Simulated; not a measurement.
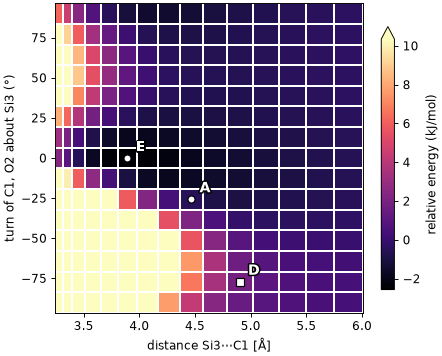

The pair CO···FH₃Si. The turn is about an axis along (−0.83, 0.55, 0.01) in the frame of the relaxed pair, normal to the line between the partners. Coordinates scanned: (1) distance Si3···C1; (2) turn of C1, O2 about Si3. The grid has 15 × 15 points. Energies are in kJ/mol, from the two partners far apart, frozen as in the relaxed pair, each in its own basis (no counterpoise correction). Energies and slopes of some neighbouring points disagree (a jump in structure or state, or too coarse a mesh). All numbers below come from RHF/def2-SVPD.

Drawn: one coloured cell a grid point, one colour for all values above the top of the scale, lettered points.

Is E the lowest point of the computed grid?

Answer. Yes. E, at distance Si3···C1 = 3.893 Å, turn of C1, O2 about Si3 = 0.0°, has the lowest energy of the grid.

Rank the lettered points by energy, lowest first.

Answer. E (−2.6 kJ/mol), A (−0.6 kJ/mol), D (1.8 kJ/mol).

Run time: a run of the calculation behind this (7 atoms in its input) needed 4.3 min (wall time) on one thread of AMD EPYC 9R45 (Zen 5). The host was shared, so the time is rough. The program was a development build.
